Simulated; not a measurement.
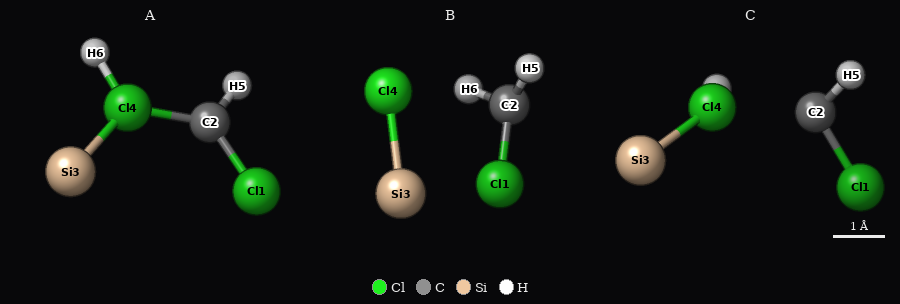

3 geometries from one relaxation of CH₂Cl₂Si, in shuffled order. The picture is a ball-and-stick view, seen at a tilt.



Method: RKS PBE-D4/def2-SVP. (force threshold 0.03 eV/Å; at most 250 steps)

Put them in the order of the run, from the start to the converged end.

A, C, B. They are steps 0, 18, 36, at +178.1 kcal/mol, +113.9 kcal/mol relative to the last. After 35 accepted moves (36 points after the start) the energy has fallen by 178.1 kcal/mol. Largest force component: 3.9 eV/Å at the start, 0.026 eV/Å at the end. The line search rejected the trial step at point 33 of the run, counted from 0. The largest move after the best rigid fit is that of H6, 2.04 Å. By element the largest moves are H 2.04 Å, Cl 1.35 Å, Si 0.82 Å, C 0.66 Å. Near-neighbour distances that change, for instance: Cl4–H6 1.330 → 3.116 Å, C2–H6 2.665 → 1.100 Å, C2–Cl4 1.702 → 3.141 Å, Cl1–Si3 3.847 → 2.645 Å. New bonds form, among them: C2–H6 (2.67 → 1.10 Å). Bonds break, among them: C2–Cl4 (1.70 → 3.14 Å), Cl4–H6 (1.33 → 3.12 Å). The run took 48 s on 2 threads of Intel Xeon Platinum 8259CL @ 2.50GHz (shared host).
